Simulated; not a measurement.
Nudged elastic band, with input and output: ZrH2Cl2F2

System: ZrH2Cl2F2.
Method: RKS PBE0-D4/def2-SVP.

It belongs to a series of runs on one base structure; here: band between the two ends. Figures and captions count atoms from 1; the log counts them from 0 in places.

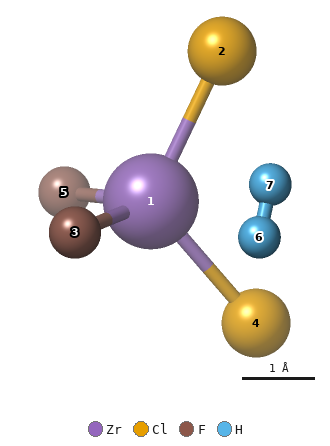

*The structure as given in the input (ball-and-stick view, seen at a tilt; atoms are numbered from 1 in the order of the input). Sticks mark near contacts.*

**Summary**

```tsv
quantity	value
outcome	converged
highest image above the start	0.039 eV
highest image above the end	0.000 eV
hardware	2 threads of Arm Neoverse V2, 24 GiB of memory available, shared host
wall time	7.2 min (CPU time 14 min)
peak memory	0.25 GiB
```

Whether the highest image is a saddle point, and of what order, was not checked.

**Input**
```yaml
crystal:
  periodic: [false, false, false]
  atoms:
    - { symbol: Zr, position_ang: [-0.103269, -0.054332, 0.115107] }
    - { symbol: Cl, position_ang: [-0.338667, -0.347611, 2.431364] }
    - { symbol: F, position_ang: [1.691829, -0.018747, -0.468769] }
    - { symbol: Cl, position_ang: [-1.37991, 1.707299, -0.752628] }
    - { symbol: F, position_ang: [-0.815995, -1.613137, -0.656223] }
    - { symbol: H, position_ang: [1.147, 2.254774, 0.87313] }
    - { symbol: H, position_ang: [1.02161, 1.942556, 1.55852] }
basis:
  gaussian: { orbitals: def2-SVP }
hamiltonian:
  xc: pbe0
  dispersion: d4
neb:
  order_check: false
  images: 9
  f_tol: 0.05
  max_iterations: 60
  final_atoms:
    - { symbol: Zr, position_ang: [0.0662676, -0.51742709, -0.23884133] }
    - { symbol: Cl, position_ang: [0.7204772, -0.43426891, 2.0019306] }
    - { symbol: F, position_ang: [1.40321348, -1.37869643, -1.24875482] }
    - { symbol: Cl, position_ang: [-0.27319138, 1.635354, -1.07971287] }
    - { symbol: F, position_ang: [-1.53081603, -1.50532064, -0.38760802] }
    - { symbol: H, position_ang: [0.31951015, 3.23467011, 1.71803223] }
    - { symbol: H, position_ang: [0.51713698, 2.83649096, 2.3354552] }
  initial_path:
    images:
      - { positions_ang: [[-0.103269, -0.054332, 0.115107], [-0.338667, -0.347611, 2.431364], [1.691829, -0.018747, -0.468769], [-1.37991, 1.707299, -0.752628], [-0.815995, -1.613137, -0.656223], [1.147, 2.254774, 0.87313], [1.02161, 1.942556, 1.55852]] }
      - { positions_ang: [[-0.07958222, -0.04369911, 0.09123752], [-0.27466875, -0.28073057, 2.51819816], [1.73138512, -0.0080089, -0.50328258], [-1.3436061, 1.77326125, -0.77195521], [-0.8288987, -1.6166066, -0.66117649], [1.07348408, 2.18071267, 0.83663136], [0.94448457, 1.86587326, 1.59084824]] }
      - { positions_ang: [[-0.05589544, -0.03306622, 0.06736804], [-0.2106705, -0.21385014, 2.60503232], [1.77094124, 0.00272921, -0.53779617], [-1.3073022, 1.83922349, -0.79128243], [-0.84180241, -1.6200762, -0.66612997], [0.99996816, 2.10665134, 0.80013272], [0.86735915, 1.78919053, 1.62317648]] }
      - { positions_ang: [[-0.03220867, -0.02243333, 0.04349855], [-0.14667224, -0.14696971, 2.69186649], [1.81049735, 0.01346731, -0.57230975], [-1.27099829, 1.90518574, -0.81060964], [-0.85470611, -1.6235458, -0.67108346], [0.92645224, 2.03259001, 0.76363408], [0.79023372, 1.71250779, 1.65550473]] }
      - { positions_ang: [[-0.00852189, -0.01180044, 0.01962907], [-0.08267399, -0.08008928, 2.77870065], [1.85005347, 0.02420541, -0.60682334], [-1.23469439, 1.97114798, -0.82993685], [-0.86760982, -1.6270154, -0.67603694], [0.85293632, 1.95852867, 0.72713544], [0.7131083, 1.63582505, 1.68783297]] }
      - { positions_ang: [[0.01516489, -0.00116755, -0.00424041], [-0.01867574, -0.01320886, 2.86553481], [1.88960959, 0.03494352, -0.64133692], [-1.19839049, 2.03711023, -0.84926407], [-0.88051352, -1.630485, -0.68099043], [0.7794204, 1.88446734, 0.6906368], [0.63598287, 1.55914232, 1.72016121]] }
      - { positions_ang: [[0.02538543, -0.10441946, -0.05116059], [0.12915485, -0.09742087, 2.69281397], [1.79233037, -0.24778447, -0.7628205], [-1.01335067, 1.95675898, -0.89535383], [-1.01057402, -1.60545212, -0.62231394], [0.68743835, 2.1545079, 0.89611588], [0.6122137, 1.81461205, 1.84322001]] }
      - { positions_ang: [[0.03560597, -0.20767137, -0.09808078], [0.27698544, -0.18163288, 2.52009313], [1.69505115, -0.53051246, -0.88430408], [-0.82831084, 1.87640774, -0.94144359], [-1.14063453, -1.58041925, -0.56363746], [0.5954563, 2.42454845, 1.10159497], [0.58844452, 2.07008177, 1.96627881]] }
      - { positions_ang: [[0.04582652, -0.31092328, -0.14500096], [0.42481602, -0.26584489, 2.34737229], [1.59777193, -0.81324045, -1.00578766], [-0.64327102, 1.79605649, -0.98753335], [-1.27069503, -1.55538638, -0.50496098], [0.50347425, 2.694589, 1.30707405], [0.56467534, 2.3255515, 2.0893376]] }
      - { positions_ang: [[0.05604706, -0.41417519, -0.19192114], [0.57264661, -0.3500569, 2.17465144], [1.50049271, -1.09596844, -1.12727124], [-0.4582312, 1.71570525, -1.03362311], [-1.40075553, -1.53035351, -0.4462845], [0.4114922, 2.96462956, 1.51255314], [0.54090616, 2.58102123, 2.2123964]] }
      - { positions_ang: [[0.0662676, -0.51742709, -0.23884133], [0.7204772, -0.43426891, 2.0019306], [1.40321348, -1.37869643, -1.24875482], [-0.27319138, 1.635354, -1.07971287], [-1.53081603, -1.50532064, -0.38760802], [0.31951015, 3.23467011, 1.71803223], [0.51713698, 2.83649096, 2.3354552]] }
```

Run as:
```bash
dft run input.yaml --threads 2 --pin off --max-ram 3072MiB --backend cpu --events-out ev --progress --plain --runs-dir out
```

**What the program printed**
```
Engine: dft, aarch64-unknown-linux-gnu
Functional definition: PBE0
  parameter a = 0.25
  parameter kappa = 0.804
  parameter beta = 0.06672455060314922
  exchange = (1 - a)*pbe_x(kappa = kappa, mu = beta*pi^2/3) + a*exact_x
  correlation = pbe_c(beta = beta)
1076 factors; integrals over basis functions are off by at most 2.8e-4 eV
mean field evaluation 1: about -31770.2479 eV, gradient 4.9e1 eV
mean field evaluation 2: about -31745.7702 eV, gradient 1.3e2 eV
mean field evaluation 4: about -31774.4038 eV, gradient 2.8e0 eV
mean field evaluation 8: about -31774.4625 eV, gradient 7.9e-2 eV
mean field evaluation 16: about -31774.4625 eV, gradient 2.2e-5 eV
mean field -31774.46252033 eV, -1167.6899601180 hartree, gradient 2.2e-5 eV, S^2 0.000000; 0 other end points of the search recorded, 0 dependent functions left out
the calculation of the forces begins
reference -31774.46258323 eV, -1167.6899624294 hartree; 33, 33 occupied and 72, 72 virtual orbitals, 1076 factors
1076 factors; integrals over basis functions are off by at most 2.9e-4 eV
mean field evaluation 32: about -31774.4380 eV, gradient 5.6e-6 eV
mean field -31774.43798064 eV, -1167.6890583008 hartree, gradient 7.4e-6 eV, S^2 0.000000; 0 other end points of the search recorded, 0 dependent functions left out
[... from here on the field's lines of each further geometry are left out, up to the last ...]
NEB iter   1: max|band force component| = 4.175e0 eV/Å  barrier→ = 2.5864 eV  barrier← = 2.5476 eV  Δτ_max = 0.2000 Å  (314 SCF iters)
NEB iter   2: max|band force component| = 4.547e0 eV/Å  barrier→ = 0.8131 eV  barrier← = 0.7743 eV  Δτ_max = 0.1001 Å  (316 SCF iters)
NEB iter   3: max|band force component| = 1.384e0 eV/Å  barrier→ = 0.5081 eV  barrier← = 0.4693 eV  Δτ_max = 0.1991 Å  (282 SCF iters)
NEB iter   4: max|band force component| = 1.099e0 eV/Å  barrier→ = 0.2431 eV  barrier← = 0.2043 eV  Δτ_max = 0.2000 Å  (289 SCF iters)
NEB iter   5: max|band force component| = 7.553e-1 eV/Å  barrier→ = 0.2363 eV  barrier← = 0.1975 eV  Δτ_max = 0.1983 Å  (283 SCF iters)
NEB iter   6: max|band force component| = 1.108e0 eV/Å  barrier→ = 0.2362 eV  barrier← = 0.1974 eV  Δτ_max = 0.2000 Å  (284 SCF iters)
NEB iter   7: max|band force component| = 3.100e0 eV/Å  barrier→ = 0.5126 eV  barrier← = 0.4738 eV  Δτ_max = 0.0997 Å  (282 SCF iters)
NEB iter   8: max|band force component| = 5.282e-1 eV/Å  barrier→ = 0.1751 eV  barrier← = 0.1362 eV  Δτ_max = 0.1993 Å  (280 SCF iters)
NEB iter   9: max|band force component| = 4.224e-1 eV/Å  barrier→ = 0.0739 eV  barrier← = 0.0350 eV  CI = image 4  Δτ_max = 0.1998 Å  (284 SCF iters)
NEB iter  10: max|band force component| = 2.499e-1 eV/Å  barrier→ = 0.0406 eV  barrier← = 0.0018 eV  CI = image 5  Δτ_max = 0.1998 Å  (283 SCF iters)
NEB iter  11: max|band force component| = 5.685e-1 eV/Å  barrier→ = 0.0906 eV  barrier← = 0.0518 eV  CI = image 4  Δτ_max = 0.0999 Å  (285 SCF iters)
NEB iter  12: max|band force component| = 3.282e-1 eV/Å  barrier→ = 0.0468 eV  barrier← = 0.0080 eV  CI = image 4  Δτ_max = 0.1376 Å  (280 SCF iters)
NEB iter  13: max|band force component| = 1.309e-1 eV/Å  barrier→ = 0.0387 eV  barrier← = -0.0002 eV  CI = image 9  Δτ_max = 0.0763 Å  (272 SCF iters)
NEB iter  14: max|band force component| = 5.978e-2 eV/Å  barrier→ = 0.0387 eV  barrier← = -0.0002 eV  CI = image 9  Δτ_max = 0.0308 Å  (266 SCF iters)
the calculation of the forces begins
reference -31774.43911628 eV, -1167.6891000351 hartree; 33, 33 occupied and 72, 72 virtual orbitals, 1076 factors
1076 factors; integrals over basis functions are off by at most 2.9e-4 eV
mean field evaluation 1216: about -31774.4387 eV, gradient 8.4e-2 eV
mean field -31774.43867560 eV, -1167.6890838402 hartree, gradient 7.4e-6 eV, S^2 0.000000; 1 other end points of the search recorded, 0 dependent functions left out
the calculation of the forces begins
reference -31774.43873492 eV, -1167.6890860202 hartree; 33, 33 occupied and 72, 72 virtual orbitals, 1076 factors
NEB iter  15: max|band force component| = 3.660e-2 eV/Å  barrier→ = 0.0387 eV  barrier← = -0.0001 eV  CI = image 9  Δτ_max = 0.0000 Å  (496 SCF iters)
```

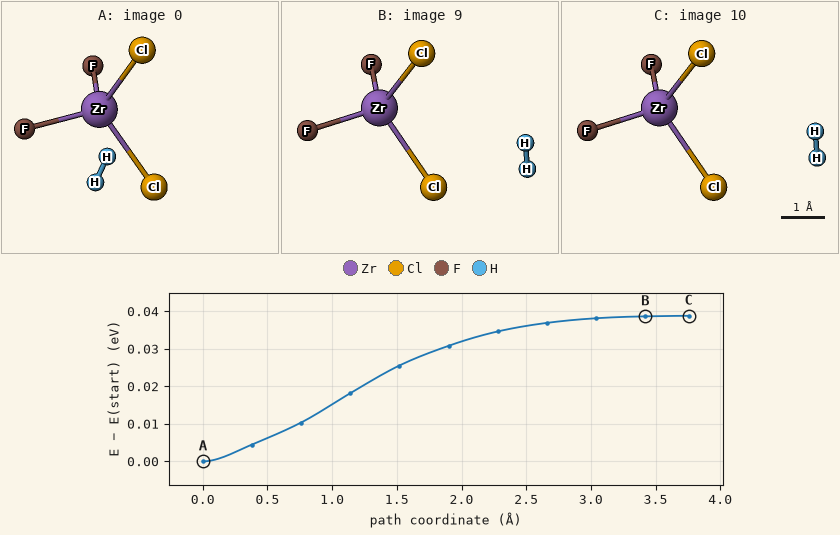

*Images of the last band (counted from 0; ball-and-stick, seen at a tilt) above the energy along the path; the line is a cubic interpolation that uses the forces.*

No image lies above both ends; the end is 0.039 eV above the start. The path is 3.75 Å long. The band converged in 15 iterations.

```
Total energy: -31774.58405546 eV, -1167.6944264514 hartree
Atom 0 at     0.043697    -0.525587    -0.238186 Å, force    -0.001905     0.003819    -0.004231 eV/Å
Atom 1 at     0.577221    -0.458429     2.034870 Å, force    -0.000035    -0.000747     0.000746 eV/Å
Atom 2 at     1.490761    -1.253618    -1.199918 Å, force     0.001023    -0.000801     0.001112 eV/Å
Atom 3 at    -0.420079     1.617842    -1.042856 Å, force     0.000046    -0.001249     0.001196 eV/Å
Atom 4 at    -1.462043    -1.628063    -0.495871 Å, force     0.000435    -0.001015     0.001218 eV/Å
Atom 5 at     0.394794     3.257838     1.713086 Å, force     0.000269     0.000456    -0.000703 eV/Å
Atom 6 at     0.598247     2.860819     2.329377 Å, force     0.000166    -0.000462     0.000662 eV/Å
Dipole moment:    -0.000353    -0.018751    -0.010888 e Å
this run last wrote the band of iteration 15 to [file]
```

**The last band as extended XYZ (Å, eV, eV/Å)**
```
7
Properties=species:S:1:pos:R:3:forces:R:3 image=0 energy=-31774.62267
Zr   -0.1033   -0.0543    0.1151   -0.0032  -0.0041  -0.0079
Cl   -0.3387   -0.3476    2.4314    0.0000  -0.0022   0.0099
F     1.6918   -0.0187   -0.4688    0.0003  -0.0003  -0.0011
Cl   -1.3799    1.7073   -0.7526    0.0007   0.0030  -0.0027
F    -0.8160   -1.6131   -0.6562    0.0037   0.0048   0.0028
H     1.1470    2.2548    0.8731   -0.0019   0.0037  -0.0045
H     1.0216    1.9426    1.5585    0.0004  -0.0049   0.0035
7
Properties=species:S:1:pos:R:3:forces:R:3 image=1 energy=-31774.61818
Zr   -0.1435   -0.1514    0.0697   -0.0005  -0.0009   0.0060
Cl   -0.3578   -0.4006    2.3882   -0.0003   0.0025   0.0007
F     1.6631   -0.0831   -0.4666    0.0026   0.0054   0.0015
Cl   -1.3655    1.6600   -0.7678   -0.0006   0.0033   0.0006
F    -0.8619   -1.7035   -0.7123    0.0034   0.0045   0.0003
H     1.1055    2.4711    0.9703   -0.0017  -0.0087  -0.0023
H     1.1827    2.0783    1.6190   -0.0028  -0.0061  -0.0067
7
Properties=species:S:1:pos:R:3:forces:R:3 image=2 energy=-31774.61231
Zr   -0.1672   -0.2480    0.0093    0.0009  -0.0061   0.0109
Cl   -0.3388   -0.4467    2.3333   -0.0042   0.0028  -0.0008
F     1.6408   -0.1652   -0.5174   -0.0007   0.0102   0.0039
Cl   -1.3452    1.6033   -0.7969   -0.0040   0.0012   0.0002
F    -0.9101   -1.7966   -0.7605    0.0054   0.0067  -0.0029
H     1.1278    2.6674    1.0988    0.0006  -0.0068  -0.0067
H     1.2152    2.2566    1.7339    0.0020  -0.0080  -0.0048
7
Properties=species:S:1:pos:R:3:forces:R:3 image=3 energy=-31774.60449
Zr   -0.1411   -0.3236   -0.0456   -0.0257   0.0002  -0.0143
Cl   -0.2582   -0.4788    2.2834    0.0000  -0.0005   0.0123
F     1.6562   -0.2907   -0.6109    0.0132   0.0084   0.0109
Cl   -1.2587    1.5706   -0.8352   -0.0061  -0.0004   0.0020
F    -0.9584   -1.8504   -0.7848    0.0102   0.0044  -0.0006
H     1.0337    2.8371    1.2385    0.0019  -0.0025  -0.0117
H     1.1492    2.4065    1.8551    0.0064  -0.0096   0.0014
7
Properties=species:S:1:pos:R:3:forces:R:3 image=4 energy=-31774.59710
Zr   -0.0988   -0.3747   -0.1058   -0.0275  -0.0282   0.0382
Cl   -0.1489   -0.5089    2.2275    0.0007   0.0056  -0.0158
F     1.6849   -0.4230   -0.7110    0.0100   0.0119   0.0013
Cl   -1.1438    1.5717   -0.8673   -0.0056  -0.0034  -0.0044
F    -1.0034   -1.8727   -0.8026    0.0119   0.0184  -0.0117
H     0.8850    2.9520    1.3753    0.0023   0.0058  -0.0132
H     1.0475    2.5264    1.9844    0.0081  -0.0099   0.0056
7
Properties=species:S:1:pos:R:3:forces:R:3 image=5 energy=-31774.59185
Zr   -0.0659   -0.4301   -0.1511   -0.0027   0.0170   0.0084
Cl   -0.0189   -0.5241    2.1831   -0.0071   0.0004   0.0014
F     1.6901   -0.5670   -0.8195    0.0092   0.0087  -0.0017
Cl   -1.0377    1.5596   -0.8976    0.0007  -0.0068   0.0034
F    -1.0662   -1.8849   -0.8054   -0.0071  -0.0155  -0.0069
H     0.7884    3.0762    1.4922   -0.0012   0.0078  -0.0141
H     0.9329    2.6411    2.0988    0.0083  -0.0117   0.0096
7
Properties=species:S:1:pos:R:3:forces:R:3 image=6 energy=-31774.58802
Zr   -0.0542   -0.4722   -0.1768   -0.0064   0.0047  -0.0124
Cl    0.1128   -0.5028    2.1535   -0.0016  -0.0010   0.0008
F     1.6450   -0.7630   -0.9367    0.0040   0.0009   0.0076
Cl   -0.8961    1.5723   -0.9299   -0.0035   0.0012   0.0040
F    -1.2038   -1.8554   -0.7367    0.0031  -0.0033   0.0028
H     0.7294    3.1621    1.5608    0.0026  -0.0059   0.0060
H     0.8894    2.7299    2.1665    0.0017   0.0033  -0.0089
7
Properties=species:S:1:pos:R:3:forces:R:3 image=7 energy=-31774.58574
Zr   -0.0268   -0.5025   -0.1985    0.0000   0.0031   0.0027
Cl    0.2555   -0.4985    2.1203   -0.0022   0.0002  -0.0013
F     1.6059   -0.9461   -1.0271    0.0023   0.0019   0.0006
Cl   -0.7365    1.5912   -0.9537   -0.0016  -0.0010   0.0001
F    -1.3084   -1.8008   -0.6680   -0.0013  -0.0030  -0.0012
H     0.6171    3.2044    1.6000    0.0003   0.0000  -0.0005
H     0.8159    2.8231    2.2275    0.0025  -0.0012  -0.0004
7
Properties=species:S:1:pos:R:3:forces:R:3 image=8 energy=-31774.58450
Zr    0.0143   -0.5184   -0.2231   -0.0010  -0.0009  -0.0007
Cl    0.4157   -0.4824    2.0776   -0.0007   0.0001   0.0005
F     1.5671   -1.0963   -1.1198    0.0000   0.0009   0.0006
Cl   -0.5814    1.6047   -0.9941   -0.0010   0.0002   0.0002
F    -1.3788   -1.7308   -0.5950    0.0013  -0.0002  -0.0003
H     0.4826    3.2337    1.6649    0.0016  -0.0002   0.0000
H     0.7031    2.8603    2.2900   -0.0002   0.0001  -0.0004
7
Properties=species:S:1:pos:R:3:forces:R:3 image=9 energy=-31774.58400
Zr    0.0437   -0.5256   -0.2382   -0.0019   0.0038  -0.0042
Cl    0.5772   -0.4584    2.0349    0.0000  -0.0007   0.0007
F     1.4908   -1.2536   -1.1999    0.0010  -0.0008   0.0011
Cl   -0.4201    1.6178   -1.0429    0.0000  -0.0012   0.0012
F    -1.4620   -1.6281   -0.4959    0.0004  -0.0010   0.0012
H     0.3948    3.2578    1.7131    0.0003   0.0005  -0.0007
H     0.5982    2.8608    2.3294    0.0002  -0.0005   0.0007
7
Properties=species:S:1:pos:R:3:forces:R:3 image=10 energy=-31774.58385
Zr    0.0663   -0.5174   -0.2388    0.0033   0.0078   0.0023
Cl    0.7205   -0.4343    2.0019    0.0002  -0.0035  -0.0004
F     1.4032   -1.3787   -1.2488   -0.0011  -0.0023  -0.0007
Cl   -0.2732    1.6354   -1.0797   -0.0005  -0.0025  -0.0023
F    -1.5308   -1.5053   -0.3876   -0.0021  -0.0035  -0.0014
H     0.3195    3.2347    1.7180   -0.0001   0.0026   0.0008
H     0.5171    2.8365    2.3355    0.0002   0.0015   0.0017
```
